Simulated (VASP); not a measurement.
**RPA total energies of KCl (Sylvite)**

Aim: total energies of KCl (Sylvite) from exact exchange and RPA correlation, beside cheaper functionals. The scan starts from a database cell, scaled to the smallest volume of the series. The cell is of the rock-salt type, one of the forms listed for this formula. The start is a cell from a database of measured crystal structures.

Program: VASP 6.6.1. Level of theory: PBE; plane waves and PAW (K_sv_GW, Cl_GW), in the first sound run; inputs show where later runs differ. Results are calculated unless marked as measured.

## (1) The starting structure

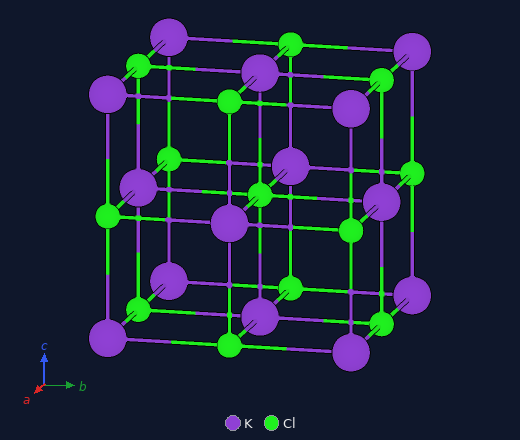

Start, viewed slightly off an axis; potassium purple, chlorine green. This picture shows the conventional cell, with its axes. Some periodic images of atoms are drawn too.

As a file:

```cif
data_structure
_symmetry_space_group_name_H-M 'Fm-3m'
_symmetry_Int_Tables_number 225
_cell_length_a 6.1645
_cell_length_b 6.1645
_cell_length_c 6.1645
_cell_angle_alpha 90.000
_cell_angle_beta 90.000
_cell_angle_gamma 90.000
_cell_volume 234.25
loop_
_atom_site_label
_atom_site_type_symbol
_atom_site_symmetry_multiplicity
_atom_site_Wyckoff_symbol
_atom_site_fract_x
_atom_site_fract_y
_atom_site_fract_z
_atom_site_occupancy
K1 K 4 a 0.00000 0.00000 0.00000 1
Cl1 Cl 4 b 0.50000 0.00000 0.00000 1
```

## (2) Orbitals, volume ratio 0.94

RPA gives no stress here, so the energy is scanned over volumes, at one cutoff and mesh. Volumes are given as ratios to a reference cell, and this first cell is that cell scaled to 0.94. Each point starts from PBE orbitals, tightly converged.

INCAR reads:

```
SYSTEM = KCl
PREC = Accurate
ENCUT = 300
EDIFF = 1E-08
NELM = 100
ISMEAR = 0
SIGMA = 0.05
LREAL = .FALSE.
ALGO = Normal
GGA = PE
NBANDS = 14
LORBIT = 11
LWAVE = .TRUE.
LCHARG = .FALSE.
KPAR = 8
```

POSCAR reads:

```
KCl
1.0
    0.0000000000      3.0822383035      3.0822383035
    3.0822383035      0.0000000000      3.0822383035
    3.0822383035      3.0822383035      0.0000000000
K Cl
1 1
Direct
    0.0000000000      0.0000000000      0.0000000000
    0.5000000000      0.5000000000      0.5000000000
```

KPOINTS reads:

```
Automatic mesh
0
Gamma
4 4 4
0 0 0
```

Potentials, in the order of the species: K_sv_GW and Cl_GW (PBE family, release 64).

Command:

```
> mpirun -np 8 vasp_std
```

Output:

```text
[banner, memory and clock lines left out]
running    8 mpi-ranks, on    1 nodes
 distrk:  each k-point on    1 cores,    8 groups
 distr:  one band on    1 cores,    1 groups

 POSCAR found type information on POSCAR K Cl
 POSCAR found :  2 types and       2 ions
|                                                                             |
|           W    W    AA    RRRRR   N    N  II  N    N   GGGG   !!!           |
|           W    W   A  A   R    R  NN   N  II  NN   N  G    G  !!!           |
|           W    W  A    A  R    R  N N  N  II  N N  N  G       !!!           |
|           W WW W  AAAAAA  RRRRR   N  N N  II  N  N N  G  GGG   !            |
|           WW  WW  A    A  R   R   N   NN  II  N   NN  G    G                |
|           W    W  A    A  R    R  N    N  II  N    N   GGGG   !!!           |
|                                                                             |
|     For optimal performance we recommend to set                             |
|       NCORE = 2 up to number-of-cores-per-socket                            |
|     NCORE specifies how many cores store one orbital (NPAR=cpu/NCORE).      |
|     This setting can greatly improve the performance of VASP for DFT.       |
|     The default, NCORE=1 might be grossly inefficient on modern             |
|     multi-core architectures or massively parallel machines. Do your        |
|     Unfortunately you need to use the default for GW and RPA                |
|     calculations (for HF NCORE is supported but not extensively tested      |
|     yet).                                                                   |
|                                                                             |

 LDA part: xc-table for (Slater+PW92), standard interpolation
 POSCAR, INCAR and KPOINTS ok, starting setup
 FFT: planning ... GRIDC
 FFT: planning ... GRID_SOFT
 FFT: planning ... GRID
 WAVECAR not read
 entering main loop
       N       E                     dE             d eps       ncg     rms          rms(c)
DAV:   1     0.119186453033E+03    0.11919E+03   -0.44789E+03   224   0.658E+02
DAV:   2    -0.208111981705E+01   -0.12127E+03   -0.11110E+03   358   0.279E+02
DAV:   3    -0.952742083843E+01   -0.74463E+01   -0.74031E+01   360   0.758E+01
DAV:   4    -0.970357026082E+01   -0.17615E+00   -0.17595E+00   304   0.108E+01
DAV:   5    -0.970848538536E+01   -0.49151E-02   -0.49132E-02   348   0.191E+00    0.347E+00
DAV:   6    -0.928368299342E+01    0.42480E+00   -0.58387E-01   322   0.505E+00    0.272E+00
DAV:   7    -0.923668372458E+01    0.46999E-01   -0.18325E-01   360   0.283E+00    0.142E+00
DAV:   8    -0.924055481532E+01   -0.38711E-02   -0.14398E-02   248   0.115E+00    0.154E-01
DAV:   9    -0.924127754687E+01   -0.72273E-03   -0.27256E-03   326   0.470E-01    0.826E-02
DAV:  10    -0.924139529585E+01   -0.11775E-03   -0.29297E-04   272   0.173E-01    0.185E-02
DAV:  11    -0.924139682580E+01   -0.15300E-05   -0.15791E-05   334   0.405E-02    0.958E-03
DAV:  12    -0.924139849689E+01   -0.16711E-05   -0.85494E-06   230   0.261E-02    0.115E-02
DAV:  13    -0.924139601984E+01    0.24771E-05   -0.27537E-06   310   0.126E-02    0.210E-03
DAV:  14    -0.924139586990E+01    0.14994E-06   -0.31616E-07   236   0.493E-03    0.107E-03
DAV:  15    -0.924139575691E+01    0.11298E-06   -0.60401E-08   330   0.191E-03    0.206E-04
DAV:  16    -0.924139576652E+01   -0.96022E-08   -0.29013E-09   166   0.484E-04
   1 F= -.92413958E+01 E0= -.92413958E+01  d E =-.220322E-12
 writing wavefunctions
```

It took 2.2 s on 8 MPI ranks of Intel Xeon 6975P-C (Granite Rapids), shared host; peak memory 1.2 GiB; 12 s of CPU time.

The logs omit lines about the potential files and the build; timing stands in the text.

From OUTCAR (step 2):

```text
ion  position               nearest neighbor table
   1  0.000  0.000  0.000-
   2  0.500  0.500  0.500-

  LATTYP: Found a face centered cubic cell.
 ALAT       =     6.1644766070

 Subroutine GETGRP returns: Found 48 space group operations
 (whereof 48 operations were pure point group operations)

The static configuration has the point symmetry O_h .

 Found      8 irreducible k-points:

   k-points           NKPTS =      8   k-points in BZ     NKDIM =      8   number of bands    NBANDS=     14

   dimension x,y,z NGX =    28 NGY =   28 NGZ =   28
   dimension x,y,z NGXF=    56 NGYF=   56 NGZF=   56

   ENCUT  =  300.0 eV  22.05 Ry    4.70 a.u.   6.16  6.16  6.16*2*pi/ulx,y,z

   NELECT =      16.0000    total number of electrons

 k-points in reciprocal lattice and weights: Automatic mesh
   0.00000000  0.00000000  0.00000000       0.016
   0.25000000  0.00000000  0.00000000       0.125
   0.50000000  0.00000000  0.00000000       0.062
   0.25000000  0.25000000  0.00000000       0.094
   0.50000000  0.25000000  0.00000000       0.375
  -0.25000000  0.25000000  0.00000000       0.188
   0.50000000  0.50000000  0.00000000       0.047
  -0.25000000  0.50000000  0.25000000       0.094

 average (electrostatic) potential at core
       1 -80.5323       2 -83.3871

 E-fermi :  -0.0651

 k-point     1 :       0.0000    0.0000    0.0000
  band No.  band energies     occupation
    ...
      4     -10.8161      2.00000
      5     -10.8161      2.00000
      6      -0.3024      2.00000
      7      -0.3024      2.00000
      8      -0.3024      2.00000
      9       5.1095      0.00000
     10       8.0941      0.00000
     11       8.0941      0.00000
     12       8.0941      0.00000
     13       8.9870      0.00000
    ...

 k-point     2 :       0.2500    0.0000    0.0000
  band No.  band energies     occupation
    ...
      4     -10.8214      2.00000
      5     -10.6698      2.00000
      6      -0.9511      2.00000
      7      -0.4988      2.00000
      8      -0.4988      2.00000
      9       6.4157      0.00000
     10       7.9310      0.00000
     11       8.8875      0.00000
     12       8.8875      0.00000
     13       9.8585      0.00000
    ...

 k-point     3 :       0.5000    0.0000    0.0000
  band No.  band energies     occupation
    ...
      4     -10.8267      2.00000
      5     -10.5365      2.00000
      6      -1.4670      2.00000
      7      -0.6805      2.00000
      8      -0.6805      2.00000
      9       7.4577      0.00000
     10       8.5458      0.00000
     11      10.3962      0.00000
     12      10.3962      0.00000
     13      11.2620      0.00000
    ...

  Total        0.6827569      0.6827569      0.6827569      0.0000000     -0.0000000      0.0000000
  in kB       18.6787609     18.6787609     18.6787609      0.0000000     -0.0000000      0.0000000
  external PRESSURE =      18.6787609 kB  Pullay stress =       0.0000000 kB

  energy-cutoff  :      300.00
  volume of cell :       58.56
      direct lattice vectors                 reciprocal lattice vectors
     0.000000000  3.082238304  3.082238304    -0.162219774  0.162219774  0.162219774
     3.082238304  0.000000000  3.082238304     0.162219774 -0.162219774  0.162219774
     3.082238304  3.082238304  0.000000000     0.162219774  0.162219774 -0.162219774

 POSITION                                       TOTAL-FORCE (eV/Angst)
 -----------------------------------------------------------------------------------
      0.00000      0.00000      0.00000         0.000000     -0.000000     -0.000000
      3.08224      3.08224      3.08224        -0.000000      0.000000      0.000000
 -----------------------------------------------------------------------------------
    total drift:                                0.000000      0.000000      0.000000

  FREE ENERGIE OF THE ION-ELECTRON SYSTEM (eV)
  ---------------------------------------------------
  free  energy   TOTEN  =        -9.2413957665 eV

  energy  without entropy=       -9.2413957665  energy(sigma->0) =       -9.24139577

 total charge
# of ion       s       p       d       tot
------------------------------------------
    1        2.139   5.853   0.069   8.061
    2        1.574   3.539   0.001   5.114
--------------------------------------------------
tot          3.713   9.392   0.071  13.175

[... 3 further parts left out ...]
```

The gap is read on the k-mesh alone, so it is an upper bound where the band edges lie off the mesh.

A gap read on the k-mesh alone can miss the band edges.

This step gave:

```
free energy (TOTEN)            : -9.241 eV
Fermi energy                   : -0.0651 eV
pressure                       : 1.868 GPa
gap on the k-mesh              : 5.412 eV
least direct gap on the k-mesh : 5.412 eV
```

## (3) Exact exchange, volume ratio 0.94

This step: Hartree-Fock energy on PBE orbitals; plane waves and PAW (K_sv_GW, Cl_GW) (VASP 6.6.1).

The Hartree-Fock energy is evaluated once on these orbitals (ALGO = Eigenval, NELM = 1), without letting them relax. It uses the mesh of the correlation step, and the total energy is their sum.

INCAR reads:

```
SYSTEM = KCl
PREC = Accurate
ENCUT = 300
ISMEAR = 0
SIGMA = 0.05
LREAL = .FALSE.
GGA = PE
NBANDS = 14
ALGO = Eigenval
NELM = 1
LHFCALC = .TRUE.
AEXX = 1
ALDAC = 0
AGGAC = 0
PRECFOCK = Normal
LWAVE = .FALSE.
LCHARG = .FALSE.
```

POSCAR is that of step 2.

KPOINTS is that of step 2.

The WAVECAR or CHGCAR of an earlier step is read.

Command:

```
> mpirun -np 8 vasp_std
```

Output:

```text
[banner, memory and clock lines left out]
running    8 mpi-ranks, on    1 nodes
 distrk:  each k-point on    8 cores,    1 groups
 distr:  one band on    1 cores,    8 groups

 POSCAR found type information on POSCAR K Cl
 POSCAR found :  2 types and       2 ions
 [... a notice as in an earlier step ...]

 LDA part: xc-table for (Slater+PW92), standard interpolation
|                                                                             |
|           W    W    AA    RRRRR   N    N  II  N    N   GGGG   !!!           |
|           W    W   A  A   R    R  NN   N  II  NN   N  G    G  !!!           |
|           W    W  A    A  R    R  N N  N  II  N N  N  G       !!!           |
|           W WW W  AAAAAA  RRRRR   N  N N  II  N  N N  G  GGG   !            |
|           WW  WW  A    A  R   R   N   NN  II  N   NN  G    G                |
|           W    W  A    A  R    R  N    N  II  N    N   GGGG   !!!           |
|                                                                             |
|     The number of bands has been changed from the values supplied in        |
|     The orbitals not found in the WAVECAR file will be initialized with     |
|     random numbers, which is usually adequate. For correlated               |
|     calculations, however, you should redo the groundstate calculation.     |
|     I found NBANDS = 14. Now, NBANDS = 16.                                  |
|                                                                             |

 found WAVECAR, reading the header
  number of bands has changed, file:    14 present:    16
  trying to continue reading WAVECAR, but it might fail
 POSCAR, INCAR and KPOINTS ok, starting setup
 FFT: planning ... GRIDC
 FFT: planning ... GRID_SOFT
 FFT: planning ... GRID
 reading WAVECAR
 random initialization beyond band           14
 the WAVECAR file was read successfully
 initial charge from wavefunction
 entering main loop
       N       E                     dE             d eps       ncg     rms          rms(c)
EIG:   1    -0.145138700460E+02   -0.14514E+02    0.00000E+00     0   0.000E+00
   1 F= -.14513870E+02 E0= -.14513870E+02  d E =-.107249E-16
```

It took 3.8 s on 8 MPI ranks; peak memory 0.85 GiB; 26 s of CPU time.

From OUTCAR (step 3):

```text
The static configuration has the point symmetry O_h .

 Found      8 irreducible k-points:

   k-points           NKPTS =      8   k-points in BZ     NKDIM =     64   number of bands    NBANDS=     16

   NELECT =      16.0000    total number of electrons

  exchange ACFDT corr.  =        -0.00000000  see jH, gK, PRB 81, 115126

 E-fermi :  -0.0176

 k-point     1 :       0.0000    0.0000    0.0000
  band No.  band energies     occupation
    ...
      4     -17.6738      2.00000
      5     -17.6738      2.00000
      6      -4.7426      2.00000
      7      -4.7426      2.00000
      8      -4.7426      2.00000
      9       8.9095      0.00000
     10      13.0973      0.00000
     11      13.0973      0.00000
     12      13.0973      0.00000
     13      14.6468      0.00000
    ...

 k-point     2 :       0.2500    0.0000    0.0000
  band No.  band energies     occupation
    ...
      4     -17.6740      2.00000
      5     -17.6133      2.00000
      6      -5.5247      2.00000
      7      -4.9835      2.00000
      8      -4.9835      2.00000
      9      10.3818      0.00000
     10      12.5952      0.00000
     11      14.1567      0.00000
     12      14.1567      0.00000
     13      15.7499      0.00000
    ...

 POSITION                                       TOTAL-FORCE (eV/Angst)
 -----------------------------------------------------------------------------------
      0.00000      0.00000      0.00000        -0.000000     -0.000000     -0.000000
      3.08224      3.08224      3.08224         0.000000      0.000000      0.000000
 -----------------------------------------------------------------------------------
    total drift:                                0.000000      0.000000     -0.000001

  FREE ENERGIE OF THE ION-ELECTRON SYSTEM (eV)
  ---------------------------------------------------
  free  energy   TOTEN  =       -14.5138700460 eV

  energy  without entropy=      -14.5138700460  energy(sigma->0) =      -14.51387005

[... 7 parts as in an earlier step ...]

[... 5 further parts left out ...]
```

The k-mesh is coarse for unscreened exact exchange, which converges slowly with it.

This step gave:

* free energy (TOTEN): -14.51 eV

The Hartree-Fock energy on these orbitals is -7.2569 eV an atom.

## (4) Empty bands, volume ratio 0.94

This step: PBE; plane waves and PAW (K_sv_GW, Cl_GW) (VASP 6.6.1).

The next step needs empty bands that the ground-state run didn't converge, so the Hamiltonian is diagonalised exactly for NBANDS bands, in a single step. LOPTICS writes the k-derivatives of the orbitals (WAVEDER), which give the long-wavelength limit of the screening.

INCAR reads:

```
SYSTEM = KCl
PREC = Accurate
ENCUT = 300
ISMEAR = 0
SIGMA = 0.05
LREAL = .FALSE.
GGA = PE
NBANDS = 696
ALGO = Exact
NELM = 1
LWAVE = .TRUE.
LCHARG = .FALSE.
LOPTICS = .TRUE.
NEDOS = 1000
CSHIFT = 0.1
```

POSCAR is that of step 3.

KPOINTS is that of step 3.

Command:

```
> mpirun -np 8 vasp_std
```

Output:

```text
[banner, memory and clock lines left out]
running    8 mpi-ranks, on    1 nodes
 distrk:  each k-point on    8 cores,    1 groups
 distr:  one band on    1 cores,    8 groups

 POSCAR found type information on POSCAR K Cl
 POSCAR found :  2 types and       2 ions
 [... a notice as in an earlier step ...]

 LDA part: xc-table for (Slater+PW92), standard interpolation
 found WAVECAR, reading the header
  number of bands has changed, file:    14 present:   696
  trying to continue reading WAVECAR, but it might fail
 POSCAR, INCAR and KPOINTS ok, starting setup
 FFT: planning ... GRIDC
 FFT: planning ... GRID_SOFT
 FFT: planning ... GRID
 reading WAVECAR
 random initialization beyond band           14
 the WAVECAR file was read successfully
 initial charge from wavefunction
 entering main loop
       N       E                     dE             d eps       ncg     rms          rms(c)
DIA:   1    -0.924139579567E+01   -0.92414E+01    0.00000E+00     0   0.000E+00
   1 F= -.92413958E+01 E0= -.92413958E+01  d E =-.116933E-31
 writing wavefunctions
 optical routines
 imaginary and real dielectric function
 recalculating local potential from charge density
 direction            1
 direction            2
 direction            3
```

It took 3 s on 8 MPI ranks; peak memory 1 GiB.

Parts of OUTCAR (step 4):

```text
The static configuration has the point symmetry O_h .

 Found      8 irreducible k-points:

   k-points           NKPTS =      8   k-points in BZ     NKDIM =      8   number of bands    NBANDS=    696

   NELECT =      16.0000    total number of electrons

 E-fermi :   0.1066

 k-point     2 :       0.2500    0.0000    0.0000
  band No.  band energies     occupation
    ...
      4     -10.8215      2.00000
      5     -10.6698      2.00000
      6      -0.9511      2.00000
      7      -0.4987      2.00000
      8      -0.4987      2.00000
      9       6.4157      0.00000
     10       7.9310      0.00000
     11       8.8875      0.00000
     12       8.8875      0.00000
     13       9.8585      0.00000
    ...

 k-point     3 :       0.5000    0.0000    0.0000
  band No.  band energies     occupation
    ...
      4     -10.8267      2.00000
      5     -10.5365      2.00000
      6      -1.4670      2.00000
      7      -0.6804      2.00000
      8      -0.6804      2.00000
      9       7.4577      0.00000
     10       8.5458      0.00000
     11      10.3962      0.00000
     12      10.3962      0.00000
     13      11.2620      0.00000
    ...

  Total        0.6823693      0.6823693      0.6823693     -0.0000000      0.0000000     -0.0000000
  in kB       18.6681560     18.6681560     18.6681560     -0.0000000      0.0000000     -0.0000000
  external PRESSURE =      18.6681560 kB  Pullay stress =       0.0000000 kB

 POSITION                                       TOTAL-FORCE (eV/Angst)
 -----------------------------------------------------------------------------------
      0.00000      0.00000      0.00000         0.000000      0.000000      0.000000
      3.08224      3.08224      3.08224        -0.000000     -0.000000     -0.000000
 -----------------------------------------------------------------------------------
    total drift:                                0.000000      0.000000      0.000000

  FREE ENERGIE OF THE ION-ELECTRON SYSTEM (eV)
  ---------------------------------------------------
  free  energy   TOTEN  =        -9.2413957957 eV

  energy  without entropy=       -9.2413957957  energy(sigma->0) =       -9.24139580

 plasma frequency squared (from intraband transitions) (eV^2)
  --------------------------------------------------------------------------------------
       0.000       0.000       0.000
       0.000       0.000       0.000
       0.000       0.000       0.000

[... 8 parts as in an earlier step ...]

[... 4 further parts left out ...]
```

WAVECAR now holds 696 bands for 16 electrons. Its independent-particle dielectric tensor has xx, yy, zz = 2.6, 2.6, 2.6 on this mesh, which isn't tested for convergence in mesh or bands and lacks local fields.

[end of part 1 of 6]

[Lines on the potential files, build, host, timing and source positions are cut from VASP's logs without a mark.]

[Logs are printed without paths, hosts, clocks, repeated set-up lines and the standing remarks that a program may print on its own settings, such as how far it seeks lower states.]

[Hosts, paths, dates, database ids (printed as entryN), source tags and the programs' standing remarks are cut or masked in the printed files.]

[Pressures printed for these runs are not shown converged in the cutoff: they can be off by several GPa and have the wrong sign.]
